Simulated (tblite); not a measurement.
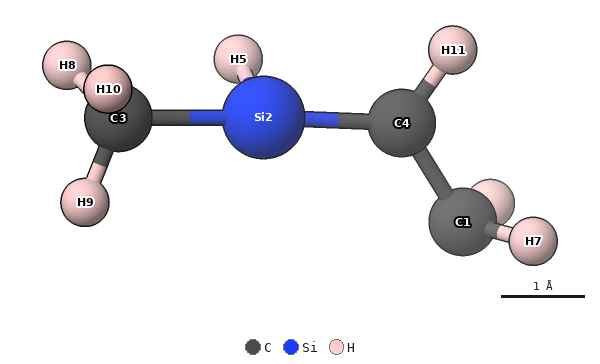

The input geometry (ball-and-stick view, seen at a tilt; atoms are numbered from 1 in the order of the input). Bond lengths as drawn: C–C 1.52 Å, C–H 1.07 to 1.11 Å, C–Si 1.75 to 1.84 Å and H–Si 1.41 Å.

## Run report: C3H7Si (charge +1), geometry relaxation (part 1 of 2)

- system: C3H7Si, charge +1
- method: GFN2-xTB geometry optimisation, gas phase (tblite 0.8.0)

**Input file**
```
{"job": {"kind": "relax", "xc": "GFN2-xTB", "basis": "xTB"}, "charge": 1, "multiplicity": 1}
C     -0.593300    -2.603700    -1.220100
Si    -1.007200    -0.046900     0.141400
C     -2.053200     1.279900     0.880200
C     -0.066200    -1.357800    -0.527000
H     -0.666500     0.750600    -0.967200
H     -0.246700    -2.623900    -2.245600
H     -0.246100    -3.485700    -0.722000
H     -1.945400     2.230500     0.318800
H     -3.116600     0.987500     0.839600
H     -1.818000     1.478900     1.928900
H      1.015200    -1.323500    -0.462500
```

The first line tells a small driver script what to run in tblite; the rest is the geometry in Å.

Launch command:
```bash
OMP_NUM_THREADS=1 python <driver script> task.json out
```

**Output**
```
step      E/eV     max force
  0    -301.36748    5.170
  1    -301.90994    2.317
  2    -302.23217    2.608
  3    -302.83633    3.759
  4    -303.33133    3.340
  5    -303.59983    1.602
  6    -303.91724    1.936
  7    -304.12400    1.864
  8    -304.36350    2.395
  9    -304.55902    1.836
 10    -304.76411    1.210
 11    -304.86434    0.864
 12    -305.02807    1.337
 13    -305.09290    1.073
 14    -305.13184    0.702
 15    -305.19149    1.069
 16    -305.24883    1.154
 17    -305.33354    0.864
 18    -305.37117    0.833
 19    -305.42349    0.683
 20    -305.46679    0.978
 21    -305.51363    0.908
 22    -305.54803    0.490
 23    -305.56546    0.621
 24    -305.58268    0.490
 25    -305.61877    0.628
 26    -305.64991    0.493
 27    -305.67059    0.384
 28    -305.68533    0.283
 29    -305.69755    0.313
 30    -305.71050    0.325
 31    -305.72397    0.300
 32    -305.73597    0.269
 33    -305.74356    0.253
 34    -305.74764    0.361
 35    -305.75340    0.217
 36    -305.75762    0.153
 37    -305.76163    0.179
 38    -305.76514    0.152
 39    -305.76834    0.155
 40    -305.77047    0.135
 41    -305.77252    0.145
 42    -305.77498    0.166
 43    -305.77756    0.129
 44    -305.77983    0.103
 45    -305.78139    0.107
 46    -305.78244    0.084
 47    -305.78322    0.105
 48    -305.78387    0.091
 49    -305.78432    0.058
 50    -305.78457    0.045
 51    -305.78475    0.038
 52    -305.78498    0.055
 53    -305.78530    0.064
 54    -305.78563    0.054
 55    -305.78584    0.030
 56    -305.78594    0.023
 57    -305.78600    0.026
 58    -305.78608    0.038
 59    -305.78621    0.043
 60    -305.78641    0.040
 61    -305.78665    0.039
 62    -305.78688    0.043
 63    -305.78709    0.045
 64    -305.78732    0.043
 65    -305.78763    0.039
 66    -305.78800    0.047
 67    -305.78841    0.066
 68    -305.78889    0.074
 69    -305.78966    0.094
 70    -305.79118    0.115
 71    -305.79322    0.136
 72    -305.79565    0.157
 73    -305.79794    0.191
 74    -305.80019    0.107
 75    -305.80159    0.092
 76    -305.80373    0.162
 77    -305.80576    0.201
 78    -305.80838    0.123
 79    -305.81023    0.211
 80    -305.81219    0.127
 81    -305.81447    0.102
 82    -305.81651    0.195
 83    -305.81845    0.181
 84    -305.81956    0.117
 85    -305.82012    0.090
 86    -305.82062    0.067
 87    -305.82123    0.060
 88    -305.82256    0.079
 89    -305.82312    0.075
 90    -305.82282    0.130
 91    -305.82351    0.052
 92    -305.82358    0.028
 93    -305.82370    0.032
 94    -305.82379    0.027
 95    -305.82384    0.021
 96    -305.82389    0.018
 97    -305.82394    0.017
 98    -305.82399    0.014
 99    -305.82404    0.019
100    -305.82407    0.019
101    -305.82410    0.011
102    -305.82411    0.007
```

**Trajectory as extended XYZ (Å, eV, eV/Å), 43 of the 103 frames kept, from step=0 to step=102**
```
11
Properties=species:S:1:pos:R:3:forces:R:3 step=0 energy=-301.36748
C    -0.5933   -2.6037   -1.2201    2.8340   2.2620   1.1610
Si   -1.0072   -0.0469    0.1414   -0.7860   1.3370   0.9610
C    -2.0532    1.2799    0.8802   -1.2130   0.3790   1.1130
C    -0.0662   -1.3578   -0.5270    0.1000  -5.0010  -1.3070
H    -0.6665    0.7506   -0.9672    0.5340   1.0770  -1.6940
H    -0.2467   -2.6239   -2.2456    0.3320   0.0360  -0.2120
H    -0.2461   -3.4857   -0.7220   -1.8830  -0.5600   0.5240
H    -1.9454    2.2305    0.3188    0.0030  -0.4520   0.2150
H    -3.1166    0.9875    0.8396    0.1690   0.2370   0.1530
H    -1.8180    1.4789    1.9289   -0.1690   0.0810   0.0660
H     1.0152   -1.3235   -0.4625    0.0800   0.6050  -0.9790
11
Properties=species:S:1:pos:R:3:forces:R:3 step=2 energy=-302.23217
C    -0.4960   -2.5615   -1.1941    0.8220  -2.0640  -0.8800
Si   -1.0072   -0.0278    0.1516    0.5460   0.0970  -0.5450
C    -2.0918    1.2957    0.9161    0.2060  -0.2990   0.0350
C    -0.0678   -1.4729   -0.5394    0.8140   1.7230   1.7800
H    -0.6476    0.7808   -1.0206    0.2460   0.0430  -0.3870
H    -0.2274   -2.6241   -2.2500    0.8750  -0.1390   0.0290
H    -0.3302   -3.5047   -0.7057   -2.3270  -0.4940   0.1910
H    -1.9466    2.2147    0.3281   -0.0970  -0.1290   0.1970
H    -3.1202    0.9956    0.8468   -0.6720   0.0820   0.2320
H    -1.8251    1.4843    1.9388   -0.1820   0.2290   0.6200
H     1.0159   -1.2942   -0.5069   -0.2320   0.9520  -1.2730
11
Properties=species:S:1:pos:R:3:forces:R:3 step=5 energy=-303.59983
C    -0.2506   -2.6685   -1.1666   -1.0960  -0.3110   0.8590
Si   -0.9531    0.0173    0.1064    0.1890   0.1820  -0.7560
C    -2.1364    1.2881    0.9845    0.8690  -0.9000  -0.5400
C    -0.0007   -1.5504   -0.4263    0.4760   0.9190  -0.4640
H    -0.5918    0.8365   -1.1464   -0.1450  -0.5560   0.7900
H    -0.0907   -2.6483   -2.2575    1.1040  -0.6740   0.9450
H    -0.7049   -3.5534   -0.6843   -0.6110   0.7430  -0.8240
H    -1.9606    2.1764    0.3667   -0.1670   0.1940   0.2000
H    -3.1864    1.0183    0.8867    0.0130  -0.0350   0.2900
H    -1.8604    1.5137    2.0130   -0.2580  -0.0940   0.0460
H     0.9915   -1.1437   -0.7115   -0.3750   0.5310  -0.5470
11
Properties=species:S:1:pos:R:3:forces:R:3 step=7 energy=-304.12400
C    -0.2403   -2.7108   -1.0877   -0.2220   1.8390  -0.2100
Si   -0.9201    0.0408    0.0393   -0.2360  -0.4030   0.5680
C    -2.0979    1.2275    0.9752   -0.4490   0.4150   0.2070
C     0.0518   -1.5242   -0.4332   -0.6820  -0.5730  -1.0130
H    -0.5802    0.8184   -1.1385    0.1040   0.1160  -0.1960
H     0.0469   -2.7152   -2.1766    0.6180  -0.8430   1.5280
H    -0.8895   -3.5077   -0.7410   -0.1850   0.4980  -0.1030
H    -1.9787    2.1726    0.3992   -0.0410  -0.2300   0.2400
H    -3.1983    1.0223    0.9238    0.9000  -0.2560   0.0570
H    -1.8928    1.5115    2.0351    0.0350  -0.5760  -0.6610
H     0.9549   -1.0493   -0.8309    0.1590   0.0140  -0.4150
11
Properties=species:S:1:pos:R:3:forces:R:3 step=10 energy=-304.76411
C    -0.3229   -2.6221   -1.0428    0.6450  -0.3970  -0.9440
Si   -0.9254    0.0212    0.0369   -0.2880   0.6570   0.0890
C    -2.0675    1.1886    0.9595   -0.2390   0.3540   0.2010
C     0.0466   -1.4467   -0.5368   -0.3140   0.0980  -0.1150
H    -0.5627    0.8035   -1.1310    0.0180   0.3810  -0.2660
H     0.2884   -2.9098   -1.9005    0.0720  -0.5130   0.3960
H    -1.0896   -3.3573   -0.8375   -0.1480   0.6510   0.3990
H    -2.0016    2.1551    0.4560    0.1770   0.1570  -0.2750
H    -3.1214    0.9772    0.9656   -0.6050  -0.6350  -0.3140
H    -1.9120    1.4323    1.9942    0.6280  -0.2530   0.7080
H     0.9239   -0.9560   -0.9989    0.0540  -0.4990   0.1200
11
Properties=species:S:1:pos:R:3:forces:R:3 step=12 energy=-305.02807
C    -0.3280   -2.5934   -1.0866    0.4470  -0.9930  -0.1320
Si   -0.9511    0.0565    0.0457    0.3350   0.4530  -1.2130
C    -2.0846    1.2053    0.9783   -0.1220  -0.2180   0.3450
C     0.0095   -1.4058   -0.6083   -0.0020   0.3230  -0.1210
H    -0.5521    0.8334   -1.1542   -0.1550   0.2490   0.2290
H     0.4175   -3.0554   -1.7420   -0.4590  -0.0820   0.1890
H    -1.1814   -3.2236   -0.8489    0.1410   0.4620   0.0330
H    -1.9982    2.1596    0.4613   -0.0860   0.2570  -0.0030
H    -3.1232    0.9016    0.9579   -0.3450  -0.1560  -0.1150
H    -1.8674    1.3682    2.0241    0.2410  -0.0070   0.3930
H     0.9149   -0.9605   -1.0626    0.0060  -0.2870   0.3940
11
Properties=species:S:1:pos:R:3:forces:R:3 step=15 energy=-305.19149
C    -0.3041   -2.6198   -1.0846    0.3740   0.0160   0.1280
Si   -0.9491    0.1099   -0.0413   -0.3260  -0.2120   0.1790
C    -2.0981    1.1948    1.0064    0.1730  -0.1050  -0.2450
C    -0.0127   -1.3914   -0.6602   -0.0410  -0.0290  -0.1320
H    -0.5559    0.8898   -1.1649    0.1750   0.8250  -0.6570
H     0.4477   -3.1404   -1.6802   -0.4240  -0.0120   0.2190
H    -1.2101   -3.1368   -0.8463   -0.1830  -0.1750   0.0100
H    -2.0113    2.1700    0.4786   -0.2550  -0.2220   0.4540
H    -3.1437    0.8609    0.9475    0.2410   0.0970   0.1320
H    -1.8303    1.3379    2.0615   -0.0750  -0.1410  -0.2590
H     0.9233   -0.9888   -1.0519    0.3430  -0.0430   0.1710
11
Properties=species:S:1:pos:R:3:forces:R:3 step=17 energy=-305.33354
C    -0.2824   -2.6467   -1.0236    0.2280   0.1700  -0.6360
Si   -0.9625    0.1474   -0.1648   -0.2510   0.0480   0.4180
C    -2.0818    1.1489    1.0076    0.0010   0.1780  -0.2850
C    -0.0263   -1.3719   -0.7343    0.3250   0.0220   0.1180
H    -0.5492    1.0277   -1.2208    0.0930   0.4760  -0.4000
H     0.4496   -3.2407   -1.5983   -0.5210   0.2690   0.6350
H    -1.2521   -3.0592   -0.8606   -0.2470  -0.4500   0.1500
H    -2.0621    2.1585    0.5579   -0.0330  -0.0750   0.1450
H    -3.1314    0.8396    0.9594    0.1460  -0.1700   0.1500
H    -1.8113    1.2939    2.0638    0.0690  -0.4350  -0.3380
H     0.9654   -1.0115   -1.0217    0.1900  -0.0330   0.0440
11
Properties=species:S:1:pos:R:3:forces:R:3 step=19 energy=-305.42349
C    -0.2888   -2.6350   -1.0168   -0.1360   0.1600  -0.3930
Si   -0.9816    0.1736   -0.2227    0.4250   0.3590  -0.3970
C    -2.0727    1.1322    0.9897   -0.1140  -0.0460  -0.0620
C    -0.0207   -1.3536   -0.7800    0.2520   0.2050   0.3860
H    -0.5464    1.1329   -1.2649   -0.1580  -0.1830   0.2050
H     0.4217   -3.2914   -1.5142   -0.0910   0.1820   0.3460
H    -1.2659   -3.0323   -0.8618   -0.3690  -0.3410   0.1300
H    -2.0939    2.1538    0.6107    0.0400   0.2900  -0.1440
H    -3.1109    0.8103    0.9728   -0.1440  -0.2760   0.0670
H    -1.7897    1.2333    2.0392    0.2230  -0.4190  -0.0770
H     1.0047   -1.0377   -0.9873    0.0710   0.0700  -0.0620
11
Properties=species:S:1:pos:R:3:forces:R:3 step=22 energy=-305.54803
C    -0.3372   -2.5877   -1.0374   -0.0740  -0.0170   0.4840
Si   -0.9640    0.2519   -0.3393    0.3240   0.1310  -0.1940
C    -2.0702    1.1057    0.9494   -0.0100  -0.0910   0.0120
C     0.0074   -1.3116   -0.8201   -0.1240  -0.0640   0.2140
H    -0.5565    1.2725   -1.3174   -0.0710  -0.1800   0.0650
H     0.3850   -3.3546   -1.3095   -0.0380   0.3990  -0.0740
H    -1.3253   -2.9963   -0.8660   -0.0160   0.2620  -0.1260
H    -2.1379    2.1716    0.6793   -0.0010  -0.1850  -0.0180
H    -3.0897    0.7212    1.0007   -0.0380  -0.1070  -0.1840
H    -1.7237    1.0759    1.9858    0.2530  -0.1530  -0.1290
H     1.0682   -1.0626   -0.9609   -0.2040   0.0050  -0.0500
11
Properties=species:S:1:pos:R:3:forces:R:3 step=24 energy=-305.58268
C    -0.3544   -2.5774   -1.0152    0.1050   0.0160   0.3700
Si   -0.9381    0.2717   -0.3693   -0.2030  -0.1350   0.4250
C    -2.0674    1.0915    0.9367    0.0470  -0.0660  -0.0540
C     0.0105   -1.3069   -0.8041   -0.1180   0.0490   0.0600
H    -0.5620    1.2838   -1.3235    0.1180   0.2040  -0.3210
H     0.3755   -3.3363   -1.2758   -0.0020   0.2410  -0.0960
H    -1.3438   -2.9873   -0.8747   -0.0750   0.2960  -0.0310
H    -2.1464    2.1663    0.6903    0.0160  -0.2990   0.0080
H    -3.0883    0.7016    0.9991    0.1170  -0.0900  -0.2360
H    -1.7004    1.0377    1.9661    0.2060  -0.1070  -0.1490
H     1.0707   -1.0585   -0.9650   -0.2140  -0.1110   0.0230
11
Properties=species:S:1:pos:R:3:forces:R:3 step=27 energy=-305.67059
C    -0.3937   -2.5373   -0.9094    0.2050  -0.0570  -0.3200
Si   -0.9087    0.3385   -0.4436   -0.2480   0.1280  -0.0380
C    -2.0482    1.0279    0.8988    0.1030  -0.0730   0.1410
C    -0.0052   -1.2662   -0.7861    0.1760   0.1270  -0.0030
H    -0.5620    1.3894   -1.3974    0.0590  -0.1360  -0.0390
H     0.3483   -3.3003   -1.1401   -0.2410   0.1660   0.0860
H    -1.4123   -2.8813   -0.8953   -0.1090   0.0640   0.2420
H    -2.1811    2.1097    0.7450    0.0870  -0.1690   0.0330
H    -3.0573    0.6058    0.9575    0.2250  -0.1220  -0.1180
H    -1.5883    0.8835    1.8864   -0.1520   0.0540  -0.1410
H     1.0643   -1.0837   -0.9512   -0.1050   0.0180   0.1570
11
Properties=species:S:1:pos:R:3:forces:R:3 step=29 energy=-305.69755
C    -0.4145   -2.5041   -0.8905   -0.0510   0.1650  -0.1380
Si   -0.9125    0.3831   -0.4913    0.1050  -0.0560  -0.2900
C    -2.0351    0.9973    0.8843    0.0710  -0.0750  -0.0490
C    -0.0035   -1.2363   -0.7862   -0.0710   0.0210  -0.0020
H    -0.5609    1.4460   -1.4385    0.0040  -0.2220   0.0280
H     0.3114   -3.2851   -1.0600   -0.0410  -0.0190  -0.0120
H    -1.4404   -2.8295   -0.8821   -0.0910   0.0950   0.1810
H    -2.1940    2.0784    0.7778    0.0710  -0.1080   0.0960
H    -3.0254    0.5419    0.9328    0.0830  -0.1140  -0.0600
H    -1.5390    0.7991    1.8362   -0.1440   0.1160   0.1280
H     1.0698   -1.1049   -0.9179    0.0640   0.1970   0.1180
11
Properties=species:S:1:pos:R:3:forces:R:3 step=32 energy=-305.73597
C    -0.4599   -2.4344   -0.8632   -0.2190   0.0280   0.1530
Si   -0.9078    0.4429   -0.5998    0.1650  -0.1200   0.1410
C    -1.9954    0.9265    0.8473   -0.0080   0.0020  -0.0920
C    -0.0045   -1.1811   -0.7894    0.0140  -0.1470  -0.0790
H    -0.5542    1.5080   -1.5147    0.0080   0.0270  -0.2140
H     0.2403   -3.2517   -0.9282   -0.0460  -0.0630  -0.0810
H    -1.5038   -2.7148   -0.8381    0.0770   0.1140  -0.0140
H    -2.2043    2.0002    0.8499    0.0270  -0.0250   0.0140
H    -2.9546    0.4153    0.8764   -0.0840  -0.0980  -0.0480
H    -1.4783    0.6763    1.7704   -0.0030   0.0260   0.2080
H     1.0784   -1.1012   -0.8460    0.0700   0.2560   0.0110
11
Properties=species:S:1:pos:R:3:forces:R:3 step=34 energy=-305.74764
C    -0.4871   -2.4067   -0.8345   -0.0010  -0.0030   0.0890
Si   -0.8921    0.4614   -0.6480   -0.0040   0.1580   0.3250
C    -1.9731    0.8836    0.8270   -0.0130   0.0930   0.2130
C    -0.0051   -1.1627   -0.7933    0.1930  -0.1430  -0.0380
H    -0.5473    1.5279   -1.5684   -0.0290  -0.0080  -0.1690
H     0.2063   -3.2366   -0.8783   -0.2200  -0.0120  -0.0310
H    -1.5421   -2.6422   -0.8140    0.1340   0.0040  -0.0450
H    -2.2050    1.9535    0.8875    0.0070  -0.1020  -0.1120
H    -2.9238    0.3476    0.8395    0.0320  -0.0200  -0.0440
H    -1.4561    0.6304    1.7610   -0.0740  -0.0360  -0.1250
H     1.0813   -1.0702   -0.8139   -0.0250   0.0680  -0.0640
11
Properties=species:S:1:pos:R:3:forces:R:3 step=36 energy=-305.75762
C    -0.4758   -2.4235   -0.8440    0.0760   0.0200   0.0190
Si   -0.8901    0.4468   -0.6066    0.0570   0.0830   0.0610
C    -1.9845    0.9030    0.8440   -0.0070  -0.0160   0.0600
C    -0.0008   -1.1793   -0.7901    0.0420   0.1150   0.0130
H    -0.5491    1.4989   -1.5549   -0.0370  -0.0790  -0.0620
H     0.2183   -3.2455   -0.9238   -0.1130  -0.1010  -0.0230
H    -1.5232   -2.6718   -0.8204   -0.0210   0.0130   0.0020
H    -2.1985    1.9729    0.8619   -0.0540   0.0590  -0.0430
H    -2.9413    0.3780    0.8491    0.0400  -0.0190  -0.0100
H    -1.4790    0.6682    1.7832   -0.0530  -0.0600   0.0280
H     1.0799   -1.0617   -0.8337    0.0710  -0.0130  -0.0450
11
Properties=species:S:1:pos:R:3:forces:R:3 step=39 energy=-305.76834
C    -0.4851   -2.3982   -0.8287    0.0510   0.0440   0.0010
Si   -0.8675    0.4728   -0.6038    0.0180  -0.0470  -0.0750
C    -1.9768    0.8844    0.8485    0.0290   0.0280  -0.0730
C     0.0127   -1.1602   -0.7865    0.0110   0.0360   0.0690
H    -0.5529    1.4875   -1.6042   -0.0430  -0.0630   0.0350
H     0.1714   -3.2515   -0.9086   -0.0140   0.0130  -0.0150
H    -1.5385   -2.6286   -0.8018    0.0120   0.0960   0.0060
H    -2.2038    1.9535    0.8671   -0.0950  -0.0270   0.0550
H    -2.9191    0.3324    0.8219    0.0380   0.0600   0.0120
H    -1.4788    0.6335    1.7866   -0.0490  -0.0080   0.0540
H     1.0942   -1.0397   -0.8258    0.0410  -0.1320  -0.0700
11
Properties=species:S:1:pos:R:3:forces:R:3 step=41 energy=-305.77252
C    -0.4898   -2.3781   -0.8158   -0.0710  -0.0360  -0.0170
Si   -0.8587    0.4866   -0.6170   -0.0080  -0.0520   0.0170
C    -1.9669    0.8722    0.8418    0.0100   0.0330   0.0170
C     0.0197   -1.1446   -0.7807    0.0910  -0.1080   0.0340
H    -0.5575    1.4874   -1.6278   -0.0280   0.0170  -0.0240
H     0.1449   -3.2492   -0.8907    0.0250   0.0820  -0.0030
H    -1.5479   -2.5944   -0.7925    0.0430   0.1150   0.0140
H    -2.2154    1.9360    0.8801   -0.0530  -0.0340   0.0500
H    -2.9003    0.3084    0.8070   -0.0220   0.0290  -0.0150
H    -1.4749    0.6057    1.7812   -0.0290   0.0360  -0.0140
H     1.1027   -1.0440   -0.8210    0.0420  -0.0830  -0.0600
11
Properties=species:S:1:pos:R:3:forces:R:3 step=44 energy=-305.77983
C    -0.4857   -2.3708   -0.8118   -0.0350  -0.0320  -0.0390
Si   -0.8458    0.4807   -0.6043    0.0260  -0.0120   0.0570
C    -1.9631    0.8770    0.8468   -0.0690  -0.0680   0.0340
C     0.0435   -1.1476   -0.7655    0.0420  -0.0080  -0.0590
H    -0.5717    1.4608   -1.6441   -0.0290   0.0170   0.0010
H     0.1322   -3.2502   -0.9094    0.0240   0.0420  -0.0020
H    -1.5459   -2.5557   -0.7828   -0.0620   0.0160   0.0610
H    -2.2384    1.9314    0.8858    0.0370   0.0790   0.0100
H    -2.8954    0.3132    0.7967   -0.0470  -0.0510  -0.0300
H    -1.4973    0.6112    1.7998    0.0240   0.0440  -0.0490
H     1.1236   -1.0640   -0.8465    0.0880  -0.0280   0.0160
11
Properties=species:S:1:pos:R:3:forces:R:3 step=46 energy=-305.78244
C    -0.4862   -2.3698   -0.8190    0.0300   0.0660   0.0430
Si   -0.8394    0.4763   -0.5925    0.0360   0.0020   0.0010
C    -1.9680    0.8782    0.8519   -0.0380  -0.0220  -0.0480
C     0.0556   -1.1516   -0.7638   -0.0090   0.0460  -0.0640
H    -0.5789    1.4481   -1.6486   -0.0340  -0.0170   0.0620
H     0.1301   -3.2483   -0.9193    0.0030  -0.0220  -0.0350
H    -1.5475   -2.5415   -0.7727   -0.0550  -0.0190   0.0350
H    -2.2417    1.9354    0.8858    0.0370   0.0080  -0.0050
H    -2.8987    0.3115    0.7908   -0.0220  -0.0220   0.0030
H    -1.5056    0.6196    1.8072    0.0130   0.0150  -0.0170
H     1.1363   -1.0720   -0.8551    0.0390  -0.0340   0.0250
11
Properties=species:S:1:pos:R:3:forces:R:3 step=49 energy=-305.78432
C    -0.4874   -2.3622   -0.8176   -0.0200   0.0270   0.0350
Si   -0.8331    0.4762   -0.5882   -0.0030   0.0030  -0.0040
C    -1.9724    0.8747    0.8486    0.0200   0.0220  -0.0090
C     0.0640   -1.1476   -0.7688    0.0280  -0.0310   0.0070
H    -0.5874    1.4443   -1.6469   -0.0110   0.0300   0.0220
H     0.1222   -3.2446   -0.9252    0.0050  -0.0230  -0.0240
H    -1.5508   -2.5314   -0.7615    0.0120   0.0140   0.0140
H    -2.2404    1.9348    0.8871    0.0090  -0.0460  -0.0340
H    -2.9010    0.3044    0.7852   -0.0030   0.0120   0.0140
H    -1.5058    0.6209    1.8038   -0.0180  -0.0130  -0.0110
H     1.1477   -1.0835   -0.8518   -0.0180   0.0060  -0.0090
```

The GFN2-xTB geometry optimisation behind this (11 atoms in its input) took 0.44 s of wall time on one thread of Arm Neoverse V1. The host was shared with other jobs, which can slow a run.
